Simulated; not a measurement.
Geometry relaxation of CH4Si

System: CH4Si.
Method: wB97X-V/def2-SVP, RKS.

Figures and captions count atoms from 1; the log counts them from 0 in places.

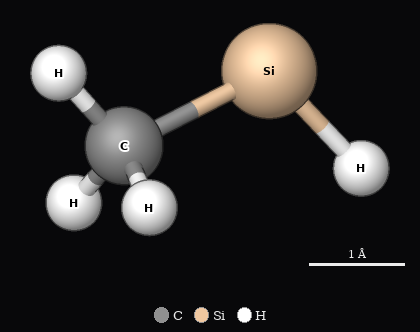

Fig. 1: The starting structure (ball-and-stick view, seen at a tilt). Bond lengths as drawn: C–H 1.09 Å, C–Si 1.87 Å and H–Si 1.49 Å.

Key numbers

| quantity | value |
| --- | --- |
| outcome | converged |
| total energy | −329.752329 hartree |
| basis functions | 52 |
| largest force | 0.004 eV/Å |
| SCF solution under orbital rotations | stable |
| dipole moment | 1.18 D |
| hardware | 1 thread of Intel Xeon (Granite Rapids), 32 GiB of memory available, shared host |
| wall time | 14 s |
| peak memory | 0.15 GiB |

The input
```yaml
crystal:
  periodic: [false, false, false]
  atoms:
    - {symbol: C, position_ang: [-0.122600, -0.803200, 0.095200]}
    - {symbol: Si, position_ang: [0.176200, 1.034800, 0.314000]}
    - {symbol: H, position_ang: [-0.204800, -1.054900, -0.966600]}
    - {symbol: H, position_ang: [0.699200, -1.383300, 0.519500]}
    - {symbol: H, position_ang: [-1.047100, -1.107700, 0.589500]}
    - {symbol: H, position_ang: [1.450600, 1.468000, -0.326000]}
basis:
  gaussian: {orbitals: def2-SVP}
hamiltonian: {xc: {name: wB97X-V}}
relax: {}
```

Launch command:
```bash
dft run job.yaml --threads 1 --pin off --max-ram 3480MiB --events-out events.jsonl --progress --plain --runs-dir runs
```

What the program printed
```
The last accepted step is kept in runs//last_step.txt (removed where the run ends without a failure and the disk answers)
Functional definition: wB97X-V
  name "wB97X-V"
  parameter omega = 0.3/bohr
  parameter cx = 0.167
  parameter cx1 = 0.603
  parameter cx2 = 1.194
  parameter css0 = 0.556
  parameter css1 = -0.257
  parameter cos0 = 1.219
  parameter cos1 = -1.850
  parameter b = 6.0
  parameter c = 0.01
  exchange = spin_sum(e_x_unif_sr(omega)*poly(b97_u_x, 1 - cx, cx1, cx2)) + cx*exact_x_sr(omega) + exact_x_lr(omega)
  correlation = spin_sum(e_c_pw_same_spin*poly(b97_u_same, css0, css1))
      + integral(e_c_pw_opposite_spin*poly(b97_u_opposite, cos0, cos1)) + vv10(b, c)
552 factors; integrals over basis functions are off by at most 4.4e-4 eV
217 factors; integrals over basis functions are off by at most 5.7e-7 eV
mean field evaluation 1: about -8970.8394 eV, gradient 2.8e1 eV
mean field evaluation 2: about -8971.7736 eV, gradient 2.0e1 eV
mean field evaluation 4: about -8972.7706 eV, gradient 2.5e-1 eV
mean field evaluation 8: about -8972.7736 eV, gradient 3.4e-3 eV
mean field -8972.77357901 eV, -329.7433470644 hartree, gradient 4.6e-5 eV, S^2 0.000000; 0 other end points of the search recorded, 0 dependent functions left out
the calculation of the forces begins
reference -8972.77357763 eV, -329.7433470135 hartree; 12, 12 occupied and 40, 40 virtual orbitals, 552 factors
relax step   1: F+E_penalty+E_count = -8972.77357901 eV  Δ(F+E_penalty+E_count) = +0.000e0 eV  max|allowed force component| = 1.426e0 eV/Å  Δτ_max = 0.0000 Å  (23 SCF iters, accepted)
these checks for a lower state are left out or cut short: starts, cluster_reference, orbital_swaps, neighbouring_geometries, increment
552 factors; integrals over basis functions are off by at most 4.7e-4 eV
217 factors; integrals over basis functions are off by at most 5.9e-7 eV
mean field evaluation 16: about -8972.9891 eV, gradient 7.7e-2 eV
mean field -8972.98914851 eV, -329.7512690973 hartree, gradient 3.1e-5 eV, S^2 0.000000; 0 other end points of the search recorded, 0 dependent functions left out
the calculation of the forces begins
reference -8972.98914713 eV, -329.7512690464 hartree; 12, 12 occupied and 40, 40 virtual orbitals, 552 factors
relax step   2: F+E_penalty+E_count = -8972.98914851 eV  Δ(F+E_penalty+E_count) = -2.156e-1 eV  max|allowed force component| = 4.391e-1 eV/Å  Δτ_max = 0.1957 Å  (27 SCF iters, accepted)
these checks for a lower state are left out or cut short: starts, cluster_reference, orbital_swaps, neighbouring_geometries, increment
552 factors; integrals over basis functions are off by at most 4.7e-4 eV
217 factors; integrals over basis functions are off by at most 5.9e-7 eV
mean field -8973.00958641 eV, -329.7520201761 hartree, gradient 1.9e-5 eV, S^2 0.000000; 0 other end points of the search recorded, 0 dependent functions left out
the calculation of the forces begins
reference -8973.00958502 eV, -329.7520201252 hartree; 12, 12 occupied and 40, 40 virtual orbitals, 552 factors
relax step   3: F+E_penalty+E_count = -8973.00958641 eV  Δ(F+E_penalty+E_count) = -2.044e-2 eV  max|allowed force component| = 2.083e-1 eV/Å  Δτ_max = 0.0378 Å  (25 SCF iters, accepted)
these checks for a lower state are left out or cut short: starts, cluster_reference, orbital_swaps, neighbouring_geometries, increment
552 factors; integrals over basis functions are off by at most 4.6e-4 eV
217 factors; integrals over basis functions are off by at most 5.7e-7 eV
mean field -8973.01085890 eV, -329.7520669392 hartree, gradient 1.1e-5 eV, S^2 0.000000; 0 other end points of the search recorded, 0 dependent functions left out
the calculation of the forces begins
reference -8973.01085752 eV, -329.7520668885 hartree; 12, 12 occupied and 40, 40 virtual orbitals, 552 factors
relax step   4: F+E_penalty+E_count = -8973.01085890 eV  Δ(F+E_penalty+E_count) = -1.272e-3 eV  max|allowed force component| = 5.002e-1 eV/Å  Δτ_max = 0.0514 Å  (27 SCF iters, accepted)
these checks for a lower state are left out or cut short: starts, cluster_reference, orbital_swaps, neighbouring_geometries, increment
552 factors; integrals over basis functions are off by at most 4.7e-4 eV
217 factors; integrals over basis functions are off by at most 5.7e-7 eV
mean field evaluation 32: about -8973.0179 eV, gradient 1.6e-5 eV
mean field -8973.01790208 eV, -329.7523257713 hartree, gradient 1.8e-5 eV, S^2 0.000000; 0 other end points of the search recorded, 0 dependent functions left out
the calculation of the forces begins
reference -8973.01790070 eV, -329.7523257206 hartree; 12, 12 occupied and 40, 40 virtual orbitals, 552 factors
relax step   5: F+E_penalty+E_count = -8973.01790208 eV  Δ(F+E_penalty+E_count) = -7.043e-3 eV  max|allowed force component| = 4.571e-2 eV/Å  Δτ_max = 0.0150 Å  (26 SCF iters, accepted)
these checks for a lower state are left out or cut short: starts, cluster_reference, orbital_swaps, neighbouring_geometries, increment
552 factors; integrals over basis functions are off by at most 4.7e-4 eV
217 factors; integrals over basis functions are off by at most 5.7e-7 eV
mean field -8973.01792918 eV, -329.7523267672 hartree, gradient 2.0e-5 eV, S^2 0.000000; 0 other end points of the search recorded, 0 dependent functions left out
the calculation of the forces begins
reference -8973.01792780 eV, -329.7523267165 hartree; 12, 12 occupied and 40, 40 virtual orbitals, 552 factors
relax step   6: F+E_penalty+E_count = -8973.01792918 eV  Δ(F+E_penalty+E_count) = -2.710e-5 eV  max|allowed force component| = 1.745e-2 eV/Å  Δτ_max = 0.0050 Å  (24 SCF iters, accepted)
these checks for a lower state are left out or cut short: starts, cluster_reference, orbital_swaps, neighbouring_geometries, increment
552 factors; integrals over basis functions are off by at most 4.7e-4 eV
217 factors; integrals over basis functions are off by at most 5.7e-7 eV
mean field -8973.01799284 eV, -329.7523291067 hartree, gradient 4.2e-5 eV, S^2 0.000000; 0 other end points of the search recorded, 0 dependent functions left out
the calculation of the forces begins
reference -8973.01799146 eV, -329.7523290560 hartree; 12, 12 occupied and 40, 40 virtual orbitals, 552 factors
relax step   7: F+E_penalty+E_count = -8973.01799284 eV  Δ(F+E_penalty+E_count) = -6.366e-5 eV  max|allowed force component| = 3.490e-3 eV/Å  Δτ_max = 0.0032 Å  (21 SCF iters, accepted)
```

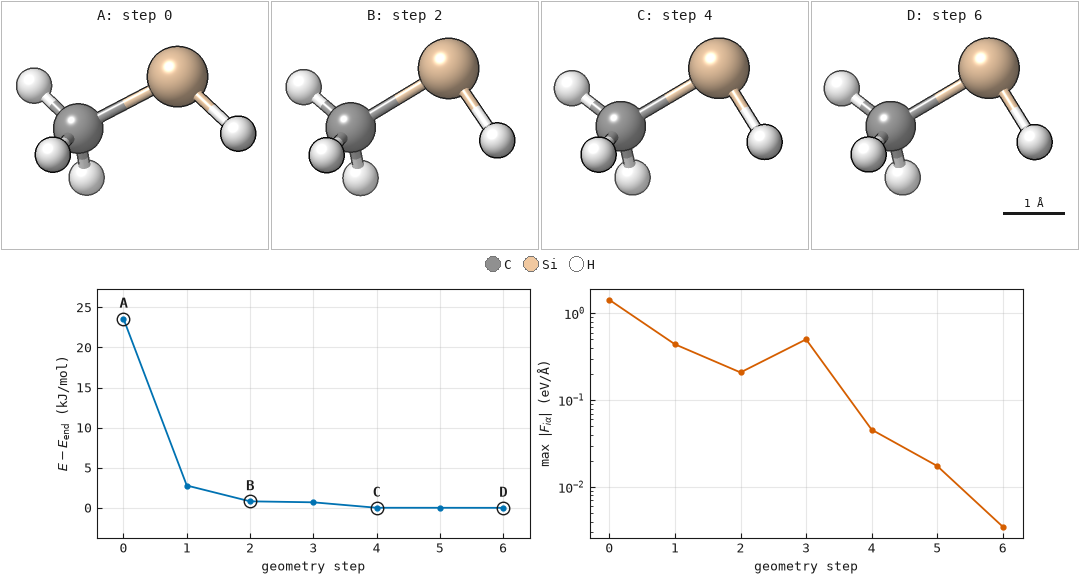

Fig. 2: Frames of the relaxation (ball-and-stick view, seen at a tilt) above the curves, on which the letters mark them (the first geometry is step 0 here and step 1 in the log).

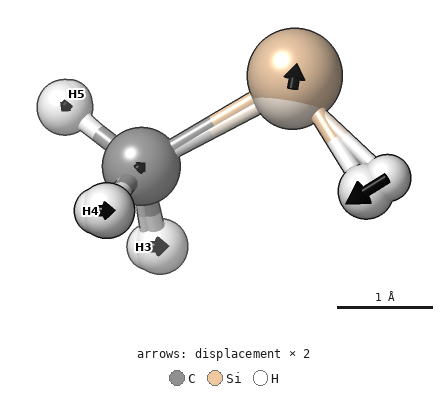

Fig. 3: Start (faint) and end (solid) with the displacements as black arrows, magnified 2 times (ball-and-stick view, seen at a tilt). The two geometries are laid on each other by the best rigid fit. The energy falls by 23.6 kJ/mol in 6 geometry steps. The largest force component goes from 1.4 to 0.0035 eV/Å. H6 moves most after the best rigid fit: 0.27 Å. Largest moves by element: H 0.27 Å, Si 0.14 Å, C 0.06 Å. Among the contacts that change: Si2–H6 1.490 → 1.532 Å, C1–Si2 1.875 → 1.904 Å, C1–H3 1.094 → 1.107 Å, C1–H5 1.092 → 1.101 Å. Among the angles that change: C1–Si2–H6 111.8° → 94.6°, Si2–C1–H5 110.8° → 113.7°, H3–C1–H4 108.1° → 105.5°. (Atoms are counted from 1 in the order of the input.)

```
552 factors; integrals over basis functions are off by at most 4.7e-4 eV
217 factors; integrals over basis functions are off by at most 5.7e-7 eV
mean field -8973.01799284 eV, -329.7523291067 hartree, gradient 4.2e-5 eV, S^2 0.000000; 1 other end points of the search recorded, 0 dependent functions left out
the calculation of the forces begins
reference -8973.01799146 eV, -329.7523290560 hartree; 12, 12 occupied and 40, 40 virtual orbitals, 552 factors
Total energy: -8973.01799146 eV, -329.7523290560 hartree
Atom 0 at    -0.125589    -0.749159     0.110967 Å, force    -0.000220    -0.002640    -0.002156 eV/Å
Atom 1 at     0.090896     1.121488     0.388941 Å, force     0.001612     0.000794     0.000697 eV/Å
Atom 2 at    -0.142991    -0.965076    -0.974905 Å, force    -0.001485     0.000740     0.001875 eV/Å
Atom 3 at     0.750556    -1.297590     0.507041 Å, force    -0.001837     0.003061     0.001397 eV/Å
Atom 4 at    -1.038578    -1.162309     0.567405 Å, force    -0.000115    -0.003490    -0.000714 eV/Å
Atom 5 at     1.417205     1.206348    -0.373848 Å, force     0.002046     0.001535    -0.001098 eV/Å
Dipole moment:     0.036142    -0.231317    -0.071552 e Å
```

Trajectory as extended XYZ (Å, eV, eV/Å), 7 frames, from step=1 to step=7
```
6
Properties=species:S:1:pos:R:3:forces:R:3 step=1 energy=-8972.77358
C    -0.1226   -0.8032    0.0952    0.4765   0.1073  -0.2937
Si    0.1762    1.0348    0.3140   -1.4256   1.1501   1.0574
H    -0.2048   -1.0549   -0.9666    0.0744  -0.2365  -0.4062
H     0.6992   -1.3833    0.5195    0.3971  -0.3908   0.0521
H    -1.0471   -1.1077    0.5895   -0.2665   0.0596   0.1663
H     1.4506    1.4680   -0.3260    0.7440  -0.6897  -0.5759
6
Properties=species:S:1:pos:R:3:forces:R:3 step=2 energy=-8972.98915
C    -0.0947   -0.7619    0.0887   -0.3650   0.0327   0.2175
Si    0.0739    1.1069    0.3878    0.4391   0.1280  -0.2302
H    -0.1690   -1.0232   -0.9810    0.0831   0.0743  -0.1095
H     0.7366   -1.3539    0.5061    0.1611   0.0418   0.0013
H    -1.0229   -1.0899    0.5784   -0.0731  -0.2442  -0.0115
H     1.4275    1.2757   -0.3544   -0.2451  -0.0325   0.1323
6
Properties=species:S:1:pos:R:3:forces:R:3 step=3 energy=-8973.00959
C    -0.1098   -0.7586    0.0990   -0.2083   0.0027   0.1265
Si    0.0851    1.1135    0.3828    0.1712   0.0697  -0.0855
H    -0.1614   -1.0008   -0.9787    0.0525   0.0408  -0.0431
H     0.7425   -1.3321    0.5063    0.0710   0.0311  -0.0131
H    -1.0336   -1.1260    0.5763    0.0338  -0.0797  -0.0383
H     1.4287    1.2578   -0.3601   -0.1202  -0.0646   0.0536
6
Properties=species:S:1:pos:R:3:forces:R:3 step=4 energy=-8973.01086
C    -0.1274   -0.7430    0.1146    0.5002  -0.3046  -0.3597
Si    0.0860    1.1127    0.3907    0.0860   0.2440   0.0045
H    -0.1387   -0.9728   -0.9755   -0.0459   0.0953   0.1930
H     0.7514   -1.3080    0.5024   -0.1863   0.1572  -0.0148
H    -1.0336   -1.1455    0.5665   -0.3256  -0.1868   0.1594
H     1.4137    1.2104   -0.3732   -0.0284  -0.0050   0.0175
6
Properties=species:S:1:pos:R:3:forces:R:3 step=5 energy=-8973.01790
C    -0.1244   -0.7485    0.1108   -0.0148  -0.0457  -0.0047
Si    0.0890    1.1213    0.3868    0.0101   0.0214   0.0004
H    -0.1441   -0.9669   -0.9750   -0.0036   0.0119   0.0103
H     0.7512   -1.2995    0.5051   -0.0072   0.0145   0.0043
H    -1.0379   -1.1597    0.5689    0.0098  -0.0069  -0.0073
H     1.4178    1.2070   -0.3710    0.0057   0.0047  -0.0030
6
Properties=species:S:1:pos:R:3:forces:R:3 step=6 energy=-8973.01793
C    -0.1259   -0.7503    0.1112    0.0013   0.0174  -0.0018
Si    0.0917    1.1210    0.3871   -0.0139   0.0055   0.0110
H    -0.1451   -0.9640   -0.9750    0.0095  -0.0108   0.0007
H     0.7504   -1.2974    0.5084    0.0030  -0.0070  -0.0099
H    -1.0387   -1.1644    0.5673    0.0006   0.0074   0.0025
H     1.4191    1.2088   -0.3735   -0.0005  -0.0125  -0.0025
6
Properties=species:S:1:pos:R:3:forces:R:3 step=7 energy=-8973.01799
C    -0.1256   -0.7492    0.1110   -0.0002  -0.0026  -0.0022
Si    0.0909    1.1215    0.3889    0.0016   0.0008   0.0007
H    -0.1430   -0.9651   -0.9749   -0.0015   0.0007   0.0019
H     0.7506   -1.2976    0.5070   -0.0018   0.0031   0.0014
H    -1.0386   -1.1623    0.5674   -0.0001  -0.0035  -0.0007
H     1.4172    1.2063   -0.3738    0.0020   0.0015  -0.0011
```

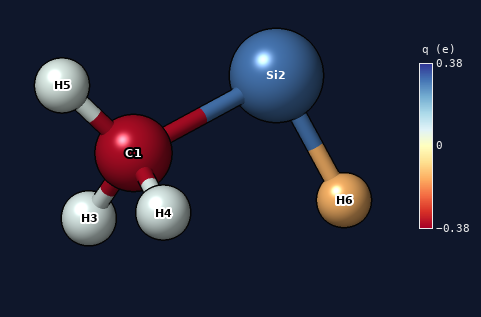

Fig. 4: Mulliken charges, as the colour of each atom (ball-and-stick view, seen at a tilt; atoms are numbered from 1 in the order of the input). By element: C −0.36, Si +0.30 and H −0.14 to +0.07 e.
